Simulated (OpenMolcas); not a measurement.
## Single-point calculation of GeSiNH$_{7}$ (part 1 of 3)

- system: GeSiNH$_{7}$, SMILES [SiH3][NH][GeH3]
- method: CASSCF/ANO-RCC-VDZP, DKH2 (OpenMolcas 26.06)

The geometry comes from this level: PBE0-D4/def2-TZVP.

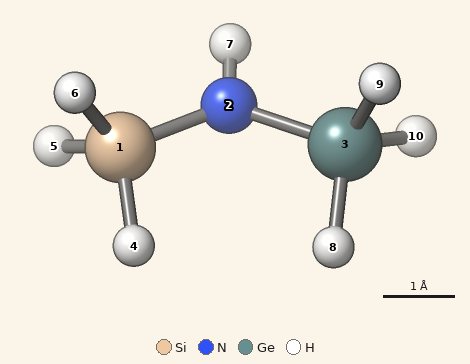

**Figure 1.** The structure as given in the input (ball-and-stick view, seen at a tilt; atoms are numbered from 1 in the order of the input). Sticks mark near contacts. Bond lengths as drawn: Ge–H 1.53 to 1.54 Å, Ge–N 1.84 Å, H–N 1.01 Å, H–Si 1.49 Å and N–Si 1.72 Å.

Input:
```
* GeH7NSi CASSCF
>>> EXPORT MOLCAS_PRINT=2
&gateway
coord
coord.xyz
basis
ANO-RCC-MB
group
NoSym
&seward
&rasscf
fileorb
$CurrDir/step1.LocOrb
alter
2
1 21 30
1 31 36
spin
1
nactel
2 0 0
inactive
29
ras2
2
orblisting
Nothing
>>> COPY $Project.RunFile RUNFIL1
>>> COPY $Project.RasOrb INPORB
&gateway
coord
coord.xyz
basis
ANO-RCC-VDZP
group
NoSym
ricd
&seward
>>> COPY $Project.RunFile RUNFIL2
&expbas
&rasscf
fileorb
$Project.ExpOrb
spin
1
nactel
2 0 0
inactive
29
ras2
2
orblisting
Nothing
orbappear
Compact
```

File coord.xyz:
```
10

Si    -1.146800     0.522200    -0.945600
N      0.461400     0.319100    -0.375700
Ge     1.020100    -0.675800     1.066200
H     -1.923700    -0.668500    -0.512900
H     -1.160200     0.627200    -2.430500
H     -1.835500     1.735800    -0.416100
H      1.159100     0.952900    -0.736500
H     -0.018900    -1.787400     1.262400
H      1.119900     0.180400     2.345600
H      2.407800    -1.257200     0.745900
```

Launched with:
```bash
export MOLCAS_MEM=1860
pymolcas step2.inp > step2.log
```

What the program printed:
```
--- Start Module: gateway ---

                                              &GATEWAY

                       available to each process: 1.9 GB of memory, 1 thread

++    Symmetry information:
      ---------------------

                    Character Table for C1

                             E
                    a        1  x, y, xy, Rz, z, xz, Ry, yz, Rx, I
--

++    Basis set information:
      ----------------------

      Basis set label: SI.ANO-RCC...3S2P.

      Electronic valence basis set:
      ------------------
      Associated Effective Charge  14.000000 au
      Associated Actual Charge     14.000000 au
      Nuclear Model: Point charge

      Shell  nPrim  nBasis  Cartesian Spherical Contaminant
         s      17       3        X
         p      12       2        X

      Basis set label: N.ANO-RCC...2S1P.

      Electronic valence basis set:
      ------------------
      Associated Effective Charge   7.000000 au
      Associated Actual Charge      7.000000 au
      Nuclear Model: Point charge

      Shell  nPrim  nBasis  Cartesian Spherical Contaminant
         s      14       2        X
         p       9       1        X

      Basis set label: GE.ANO-RCC...4S3P1D.

      Electronic valence basis set:
      ------------------
      Associated Effective Charge  32.000000 au
      Associated Actual Charge     32.000000 au
      Nuclear Model: Point charge

      Shell  nPrim  nBasis  Cartesian Spherical Contaminant
         s      20       4        X
         p      17       3        X
         d      11       1                 X

      Basis set label: H.ANO-RCC...1S.

      Electronic valence basis set:
      ------------------
      Associated Effective Charge   1.000000 au
      Associated Actual Charge      1.000000 au
      Nuclear Model: Point charge

      Shell  nPrim  nBasis  Cartesian Spherical Contaminant
         s       8       1        X
--

++    Molecular structure info:
      -------------------------

                    ************************************************
                    **** Cartesian Coordinates / bohr, angstrom ****
                    ************************************************

     Center  Label                x              y              z                     x              y              z
        1      SI1             -2.167138       0.986815      -1.786925             -1.146800       0.522200      -0.945600
        2      N2               0.871920       0.603012      -0.709970              0.461400       0.319100      -0.375700
        3      GE3              1.927710      -1.277077       2.014826              1.020100      -0.675800       1.066200
        4      H4              -3.635266      -1.263282      -0.969241             -1.923700      -0.668500      -0.512900
        5      H5              -2.192460       1.185236      -4.592979             -1.160200       0.627200      -2.430500
        6      H6              -3.468592       3.280187      -0.786315             -1.835500       1.735800      -0.416100
        7      H7               2.190382       1.800720      -1.391783              1.159100       0.952900      -0.736500
        8      H8              -0.035716      -3.377696       2.385590             -0.018900      -1.787400       1.262400
        9      H9               2.116304       0.340907       4.432542              1.119900       0.180400       2.345600
       10      H10              4.550083      -2.375764       1.409547              2.407800      -1.257200       0.745900

                    ***************************************
                    *    InterNuclear Distances / bohr    *
                    ***************************************

               1 SI1           2 N2            3 GE3           4 H4            5 H5            6 H6
    1 SI1      0.000000
    2 N2       3.247000        0.000000
    3 GE3      6.028789        3.474757        0.000000
    4 H4       2.808370        4.885181        6.312808        0.000000
    5 H5       2.813175        4.980680        8.167122        4.605259        0.000000
    6 H6       2.820382        5.100308        7.598363        4.550203        4.528579        0.000000
    7 H7       4.450456        1.907280        4.598567        6.595818        5.462214        5.880425
    8 H8       6.403265        5.123703        2.899156        5.355595        8.612336        8.134681
    9 H9       7.579369        5.297416        2.915268        8.051909       10.036851        8.189438
   10 H10      8.163664        5.185975        2.906943        8.596289        9.704273       10.055383

               7 H7            8 H8            9 H9           10 H10
    7 H7       0.000000
    8 H8       6.785282        0.000000
    9 H9       6.004940        4.759119        0.000000
   10 H10      5.555057        4.794380        4.737306        0.000000

                    *******************************************
                    *    InterNuclear Distances / angstrom    *
                    *******************************************

               1 SI1           2 N2            3 GE3           4 H4            5 H5            6 H6
    1 SI1      0.000000
    2 N2       1.718238        0.000000
    3 GE3      3.190298        1.838762        0.000000
    4 H4       1.486126        2.585127        3.340594        0.000000
    5 H5       1.488668        2.635662        4.321855        2.436998        0.000000
    6 H6       1.492482        2.698967        4.020880        2.407864        2.396421        0.000000
    7 H7       2.355080        1.009289        2.433457        3.490357        2.890479        3.111787
    8 H8       3.388462        2.711347        1.534168        2.834059        4.557452        4.304688
    9 H9       4.010830        2.803272        1.542693        4.260887        5.311273        4.333664
   10 H10      4.320025        2.744300        1.538288        4.548960        5.135280        5.321080

               7 H7            8 H8            9 H9           10 H10
    7 H7       0.000000
    8 H8       3.590617        0.000000
    9 H9       3.177677        2.518417        0.000000
   10 H10      2.939609        2.537077        2.506875        0.000000

                    **************************************
                    *    Valence Bond Angles / degree    *
                    **************************************
                          Atom centers                 Phi
                      4 H4       1 SI1      5 H5       110.01
                      4 H4       1 SI1      6 H6       107.88
                      5 H5       1 SI1      6 H6       107.00
                      8 H8       3 GE3      9 H9       109.87
                      8 H8       3 GE3     10 H10      111.33
                      9 H9       3 GE3     10 H10      108.91
--

            Nuclear Potential Energy            261.25137473 au

--- Stop Module: gateway /rc=_RC_ALL_IS_WELL_ ---

--- Start Module: seward ---

                                              &SEWARD

                       available to each process: 1.9 GB of memory, 1 thread

               SEWARD will generate:
                  Multipole Moment integrals up to order  2
                  Kinetic Energy integrals
                  Nuclear Attraction integrals (point charge)
                  One-Electron Hamiltonian integrals
                  Velocity integrals
                  Relativistic Douglas-Kroll-Hess integrals:
                    - Parametrization         : EXP
                    - DKH order of Hamiltonian: 2
                    - DKH order of Properties : 0
                         - multipole moment operators
                         - electric potential operators
                         - contact operators
                  Orbital angular momentum around (  0.7612  -0.4779   0.7279 )
                  Velocity quadrupole around (  0.7612  -0.4779   0.7279 )
                  Atomic mean-field integrals
                  Two-Electron Repulsion integrals

                   Integrals are discarded if absolute value <: 1.00E-14
                   Integral cutoff threshold is set to       <: 1.00E-16

            Nuclear Potential Energy            261.25137473 au

      Basis set specifications :
      Symmetry species         a
      Basis functions           39

--- Stop Module: seward /rc=_RC_ALL_IS_WELL_ ---
--- Module seward spent 3 seconds ---

--- Start Module: rasscf ---

                                              &RASSCF

                       available to each process: 1.9 GB of memory, 1 thread

      Header of the ONEINT file:
      --------------------------

      OrdInt status: non-squared

      Cartesian coordinates in angstrom:
      -----------------------------------------------------
      No.  Label        X            Y            Z
      -----------------------------------------------------
       1   SI1       -1.14680000   0.52220000  -0.94560000
       2   N2         0.46140000   0.31910000  -0.37570000
       3   GE3        1.02010000  -0.67580000   1.06620000
       4   H4        -1.92370000  -0.66850000  -0.51290000
       5   H5        -1.16020000   0.62720000  -2.43050000
       6   H6        -1.83550000   1.73580000  -0.41610000
       7   H7         1.15910000   0.95290000  -0.73650000
       8   H8        -0.01890000  -1.78740000   1.26240000
       9   H9         1.11990000   0.18040000   2.34560000
      10   H10        2.40780000  -1.25720000   0.74590000
      -----------------------------------------------------
      Nuclear repulsion energy =  261.25137473

++    Wave function specifications:
      -----------------------------

      Number of closed shell electrons          58
      Number of electrons in active shells       2
      Max number of holes in RAS1 space          0
      Max nr of electrons in RAS3 space          0
      Number of inactive orbitals               29
      Number of active orbitals                  2
      Number of secondary orbitals               8
      Spin quantum number                      0.0
      State symmetry                             1
--

++    Orbital specifications:
      -----------------------

      Symmetry species                           1
                                                 a
      Frozen orbitals                            0
      Inactive orbitals                         29
      Active orbitals                            2
      RAS1 orbitals                              0
      RAS2 orbitals                              2
      RAS3 orbitals                              0
      Secondary orbitals                         8
      Deleted orbitals                           0
      Number of basis functions                 39
--

++    CI expansion specifications:
      ----------------------------

      Number of CSFs                             3
      Number of spin combinations                3
      Number of determinants                     4
      Number of root(s) required                 1
      Root chosen for geometry opt.              1
      CI root used                               1

      highest root included in the CI            1
      max. size of the explicit Hamiltonian      3
--

++    Optimization specifications:
      ----------------------------

      RASSCF algorithm: Conventional
      Maximum number of macro iterations       200
      Maximum number of SX iterations          100
      Threshold for RASSCF energy            1.000E-08
      Threshold for max MO rotation          1.000E-01
      Threshold for max BLB element          1.000E-04
      Level shift parameter                  5.000E-01
      Make Quasi-Newton update
--

      The MO-coefficients are taken from the file:
      step1.LocOrb
      Title:Localised orbitals

      Total molecular charge    0.00

      Molecular orbitals exchanged:
        In symmetry  1 :  21  30
        In symmetry  1 :  31  36

      ************************************************************************************************************************
      *                                            Wave function control section                                             *
      ************************************************************************************************************************

                                         RASSCF iterations: Energy and convergence statistics
                                         ----------------------------------------------------
```

Time and hardware: the OpenMolcas run behind this (10 atoms in its input) took 23 s (wall time) on one thread of Arm Neoverse V1. The host was shared, so the time is rough.
